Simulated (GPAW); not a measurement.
# Mg3CdS4 (ordered alloy, started on the rocksalt lattice) (Pm-3m): changed settings of a GW run in GPAW

A base run on Mg3CdS4 (ordered alloy, started on the rocksalt lattice) (Pm-3m), then changed inputs.

Method: PBE and many-body steps on it, plane waves, in GPAW 26.7.0.

The structure was built from a prototype and need not be the compound's stable phase.

### 1. The structure

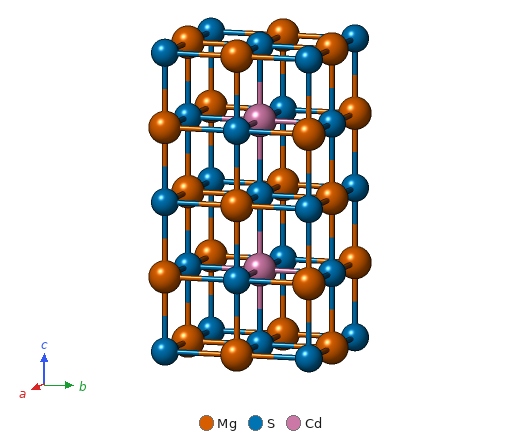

The cell as given, slightly off an axis (magnesium orange, sulfur blue, cadmium pink). 1×1×2 cells are drawn. Some periodic images of atoms are drawn too.

Coordinates:

```xyz
8
Lattice="5.3061 0.0000 0.0000 0.0000 5.3061 0.0000 0.0000 0.0000 5.3061" Properties=species:S:1:pos:R:3 pbc="T T T"
Mg    2.6530    0.0000    0.0000
S     0.0000    2.6530    2.6530
Mg    0.0000    2.6530    0.0000
S     2.6530    0.0000    2.6530
Mg    0.0000    0.0000    2.6530
S     2.6530    2.6530    0.0000
Cd    2.6530    2.6530    2.6530
S     0.0000    0.0000    0.0000
```

The structure was relaxed with PBE. The structure type comes from a generator and need not be one that this composition takes. The runs that relaxed it are not among those shown.

### 2. Base

This step: GPAW 26.7.0; G0W0 on PBE, plane waves, PAW.

Now the one-shot GW correction: screening in the RPA, then the self-energy of the levels asked for.

File run.py:

```python
import json
import numpy as np
from gpaw.mpi import world
from gpaw.response.g0w0 import G0W0

gw = G0W0('full.gpw',
    filename='gw',
    kpts=[0, 3],
    bands=(31, 35),
    ecut=39,
    nbands=82,
    integrate_gamma='WS',
    ppa=True)
gw.calculate()
res = {mode: {k: v for k, v in r.items() if k != 'sigma_eskwn'}
       for mode, r in gw.all_results.items()}

if world.rank == 0:
    with open('result.json', 'w') as f:
        json.dump(res, f, default=lambda x: x.tolist())
```

On the command line:

```console
> mpirun -n 4 gpaw python run.py
```

Numbers of over 12 decimals in the logs are rounded to 6 here.

Output:

```text
Using integrator: PointIntegrator
FrequencyGridDescriptor(from 0.000+0.000j to 0.000+27.211j eV, 2 points)
Nonperiodic BCs:  [False False False]
Using integrator: PointIntegrator
FrequencyGridDescriptor(from 0.000+0.000j to 0.000+27.211j eV, 2 points)
Nonperiodic BCs:  [False False False]
  ___  _ _ _
 |   || | | |
 | | || | | |
 |__ ||_____|
 |___|

BZ k-points: Symmetries present (total): 48

  [... matrices ...]
8 k-points: 2 x 2 x 2 Monkhorst-Pack grid + [1/4,1/4,1/4]
4 k-points in the irreducible part of the Brillouin zone
       k-points in crystal coordinates                weights
   0:     0.00000000    0.00000000    0.00000000          1/8
   1:     0.50000000    0.00000000    0.00000000          3/8
   2:     0.50000000    0.50000000    0.00000000          3/8
   3:     0.50000000    0.50000000    0.50000000          1/8

Distributing spins, k-points and bands (1 x 2 x 4) over 4 processes
Number of blocks: 1

Quasi particle states:
k-points (IBZ indices): [0, 3]
Band range: (31, 35)
  [... matrices ...]
Computational parameters:
Plane wave cut-off: 39 eV
Number of bands: 82
Coulomb cutoff: None
Broadening: 0.1 eV

fxc modes: GW
Kernel: RPA
Using Godby-Needs plasmon-pole approximation:
  Fitting energy: i*E0, E0 = 1.000 Hartree
Summing all q:

Calculating screened Coulomb potential
No Coulomb truncation
FrequencyGridDescriptor(from 0.000+0.000j to 0.000+27.211j eV, 2 points)
Removing empty qpoint cache files...

Calculating chi0 body with:
    Ground state adapter containing:
    Number of spins: 1
    Number of kpoints: 8
    Number of irreducible kpoints: 4
    Number of completely occupied states: 33
    Number of partially occupied states: 33
    Occupied states memory: 9.911179 M / cpu

    Linear response parametrization:
    q_c: [0.0, 0.0, 0.0]
    Number of frequency points: 2
    Planewave cutoff: 39.0
    Number of bands: 82
    Number of planewaves: 81
    Broadening (eta): 1e-06
    comm.size: 4
    kncomm.size: 4
    blockcomm.size: 1

    Memory estimate of potentially large arrays:
        chi0_wGG: 0.200226 M / cpu
Integrating chi0 body.

Symmetries of q_c:
    Direct symmetries (Uq -> q): 48
    Indirect symmetries (TUq -> q): 0
In total 48 allowed symmetries.

  [... matrices ...]
4 groups of equivalent kpoints. 50.0% reduction.

Integral kind: response function
Integrating chi0 head and wings.

Symmetries of q_c:
    Direct symmetries (Uq -> q): 48
    Indirect symmetries (TUq -> q): 0
In total 48 allowed symmetries.

  [... matrices ...]
4 groups of equivalent kpoints. 50.0% reduction.

Integral kind: response function wings

Calculating chi0 body with:
    Ground state adapter containing:
    Number of spins: 1
    Number of kpoints: 8
    Number of irreducible kpoints: 4
    Number of completely occupied states: 33
    Number of partially occupied states: 33
    Occupied states memory: 9.911179 M / cpu

    Linear response parametrization:
[... the further q-points ...]

Results:
f:      Occupation numbers
eps:     KS-eigenvalues [eV]
vxc:     KS vxc [eV]
exx:     Exact exchange [eV]
sigma:   Self-energies [eV]
dsigma:  Self-energy derivatives
Z:       Renormalization factors
qp:      QP-energies [eV]

k-point 0 (0): (0.000, 0.000, 0.000)                GW
band       f     eps     vxc     exx   sigma  dsigma       Z      qp
                                                                   GW
  31   1.000   4.539 -15.366 -18.290   2.965  -0.269   0.788   4.571
  32   1.000   4.539 -15.366 -18.290   2.964  -0.269   0.788   4.571
  33   0.000   5.767 -13.742  -9.761  -2.409  -0.223   0.818   7.053
  34   0.000   7.272 -10.740  -6.591  -2.969  -0.220   0.819   8.239

k-point 1 (3): (0.500, 0.500, 0.500)                GW
band       f     eps     vxc     exx   sigma  dsigma       Z      qp
                                                                   GW
  31   1.000   5.278 -18.455 -21.262   2.890  -0.263   0.792   5.344
  32   1.000   5.278 -18.455 -21.262   2.891  -0.263   0.792   5.344
  33   0.000   8.941 -10.648  -6.244  -3.238  -0.220   0.820   9.898
  34   0.000   8.941 -10.648  -6.244  -3.238  -0.220   0.820   9.898
```

Wall time 11 s (4 MPI ranks of Arm Neoverse V1, shared host); peak memory 1.4 GiB; 44 s of CPU time.

Numbers from this step:

```
G0W0 gap on the points computed              : 1.709 eV
least direct G0W0 gap on the computed points : 2.482 eV
Z at the valence top                         : 0.7916
Z at the conduction bottom                   : 0.8177
starting gap on the mesh                     : 0.4888 eV
k of the valence top                         : 0.5, 0.5, 0.5
k of the conduction bottom                   : 0, 0, 0
```

The gap on the mesh goes from 0.49 eV to 1.71 eV, a correction of +1.22 eV.

### 3. Low response cutoff

run.py: that of step 2 with these lines changed.

```diff
@@ -9,4 +9,4 @@
     bands=(31, 35),
-    ecut=39,
-    nbands=82,
+    ecut=20,
+    nbands=127,
     integrate_gamma='WS',
```

On the command line:

```console
> mpirun -n 4 gpaw python run.py
```

Output:

```text
Using integrator: PointIntegrator
FrequencyGridDescriptor(from 0.000+0.000j to 0.000+27.211j eV, 2 points)
Nonperiodic BCs:  [False False False]
Using integrator: PointIntegrator
FrequencyGridDescriptor(from 0.000+0.000j to 0.000+27.211j eV, 2 points)
Nonperiodic BCs:  [False False False]
  ___  _ _ _
 |   || | | |
 | | || | | |
 |__ ||_____|
 |___|

BZ k-points: Symmetries present (total): 48

  [... matrices ...]
8 k-points: 2 x 2 x 2 Monkhorst-Pack grid + [1/4,1/4,1/4]
4 k-points in the irreducible part of the Brillouin zone
       k-points in crystal coordinates                weights
   0:     0.00000000    0.00000000    0.00000000          1/8
   1:     0.50000000    0.00000000    0.00000000          3/8
   2:     0.50000000    0.50000000    0.00000000          3/8
   3:     0.50000000    0.50000000    0.50000000          1/8

Distributing spins, k-points and bands (1 x 2 x 4) over 4 processes
Number of blocks: 1

Quasi particle states:
k-points (IBZ indices): [0, 3]
Band range: (31, 35)
  [... matrices ...]
Computational parameters:
Plane wave cut-off: 20 eV
Number of bands: 127
Coulomb cutoff: None
Broadening: 0.1 eV

fxc modes: GW
Kernel: RPA
Using Godby-Needs plasmon-pole approximation:
  Fitting energy: i*E0, E0 = 1.000 Hartree
Summing all q:

Calculating screened Coulomb potential
No Coulomb truncation
FrequencyGridDescriptor(from 0.000+0.000j to 0.000+27.211j eV, 2 points)
Removing empty qpoint cache files...

Calculating chi0 body with:
    Ground state adapter containing:
    Number of spins: 1
    Number of kpoints: 8
    Number of irreducible kpoints: 4
    Number of completely occupied states: 33
    Number of partially occupied states: 33
    Occupied states memory: 9.911179 M / cpu

    Linear response parametrization:
    q_c: [0.0, 0.0, 0.0]
    Number of frequency points: 2
    Planewave cutoff: 20.0
    Number of bands: 127
    Number of planewaves: 27
    Broadening (eta): 1e-06
    comm.size: 4
    kncomm.size: 4
    blockcomm.size: 1

    Memory estimate of potentially large arrays:
        chi0_wGG: 0.022247 M / cpu
Integrating chi0 body.

Symmetries of q_c:
    Direct symmetries (Uq -> q): 48
    Indirect symmetries (TUq -> q): 0
In total 48 allowed symmetries.

  [... matrices ...]
4 groups of equivalent kpoints. 50.0% reduction.

Integral kind: response function
Integrating chi0 head and wings.

Symmetries of q_c:
    Direct symmetries (Uq -> q): 48
    Indirect symmetries (TUq -> q): 0
In total 48 allowed symmetries.

  [... matrices ...]
4 groups of equivalent kpoints. 50.0% reduction.

Integral kind: response function wings

Calculating chi0 body with:
    Ground state adapter containing:
    Number of spins: 1
    Number of kpoints: 8
    Number of irreducible kpoints: 4
    Number of completely occupied states: 33
    Number of partially occupied states: 33
    Occupied states memory: 9.911179 M / cpu

    Linear response parametrization:
[... the further q-points ...]

Results:
f:      Occupation numbers
eps:     KS-eigenvalues [eV]
vxc:     KS vxc [eV]
exx:     Exact exchange [eV]
sigma:   Self-energies [eV]
dsigma:  Self-energy derivatives
Z:       Renormalization factors
qp:      QP-energies [eV]

k-point 0 (0): (0.000, 0.000, 0.000)                GW
band       f     eps     vxc     exx   sigma  dsigma       Z      qp
                                                                   GW
  31   1.000   4.539 -15.366 -18.290   2.821  -0.248   0.801   4.456
  32   1.000   4.539 -15.366 -18.290   2.821  -0.248   0.801   4.456
  33   0.000   5.767 -13.742  -9.761  -2.793  -0.220   0.820   6.741
[...]
k-point 1 (3): (0.500, 0.500, 0.500)                GW
band       f     eps     vxc     exx   sigma  dsigma       Z      qp
                                                                   GW
[...]
33   0.000   8.941 -10.648  -6.244  -3.690  -0.220   0.820   9.526
  34   0.000   8.941 -10.648  -6.244  -3.690  -0.220   0.820   9.527
```

It took 15 s on 4 MPI ranks; peak memory 1.6 GiB; 61 s of CPU time.

This step gave:

```yaml
g0w0_gap_on_the_points_computed: 1.560 eV
least_direct_g0w0_gap_on_the_computed_points: 2.284 eV
z_at_the_valence_top: 0.8054
z_at_the_conduction_bottom: 0.8198
starting_gap_on_the_mesh: 0.4888 eV
k_of_the_valence_top: 0.5, 0.5, 0.5
k_of_the_conduction_bottom: 0, 0, 0
```

### 4. Bands and relbands together

run.py: that of step 3 with these lines changed.

```diff
@@ -9,6 +9,7 @@
     bands=(31, 35),
-    ecut=20,
+    ecut=52,
     nbands=127,
     integrate_gamma='WS',
-    ppa=True)
+    ppa=True,
+    relbands=(-1, 1))
 gw.calculate()
```

On the command line:

```console
> mpirun -n 4 gpaw python run.py
```

Output:

```text
Using integrator: PointIntegrator
FrequencyGridDescriptor(from 0.000+0.000j to 0.000+27.211j eV, 2 points)
Nonperiodic BCs:  [False False False]
Using integrator: PointIntegrator
FrequencyGridDescriptor(from 0.000+0.000j to 0.000+27.211j eV, 2 points)
Nonperiodic BCs:  [False False False]

--- the script ended with ---
ValueError: Use bands or relbands!
```

Elapsed: 13 s, on 4 MPI ranks; peak memory 0.6 GiB.

The run stopped with an error after 13 s.

The program's words: ValueError: Use bands or relbands!

The fault put into this input: bands and relbands together.

### 5. Side by side

Times are wall times on 4 MPI ranks of Arm Neoverse V1, shared host, good to a factor of about two.

```csv
run,mesh,bands,screening cutoff (eV),DFT gap (eV),gap on the mesh (eV),direct (eV),time
base,2×2×2,82,39,0.489,1.709,2.482,11 s
low response cutoff,2×2×2,127,20,0.489,1.560,2.284,15 s
```

### 6. What came out

```json
{
  "base": "1.709 eV",
  "low response cutoff": "1.560 eV",
  "known limits": "not at the basis limit; no spin-orbit coupling; coarse k mesh"
}
```

**Reading.** Low response cutoff: −0.148 eV against base (keys changed: ecut_chi and nbands; the shift is their joint effect). Bands and cutoff are finite, so the gap is not at the basis limit. The miss can reach some tenths of an eV and take either sign; the mesh is an error of its own. These stock PAW sets were not made for GW. In the G0W0 runs levels were corrected at 2 k points alone, so a gap called «on the mesh» is the least over those, and an edge elsewhere would be missed. The 2×2×2 mesh is coarse for this cell, which bears on the long-range parts of exchange and screening. The many-body steps are scalar-relativistic: spin-orbit coupling is not in them.

[Paths, hosts, dates, memory and timing lines, banners, echoed tables and standing remarks are left out of the program output.]

[Logs are printed without paths, hosts, clocks, repeated set-up lines and the standing remarks that a program may print on its own settings, such as how far it seeks lower states.]

[Runs of the session that timed out or met a known fault of the program may be left out.]

[Hosts, paths, dates, database ids (printed as entryN), source tags and the programs' standing remarks are cut or masked in the printed files.]
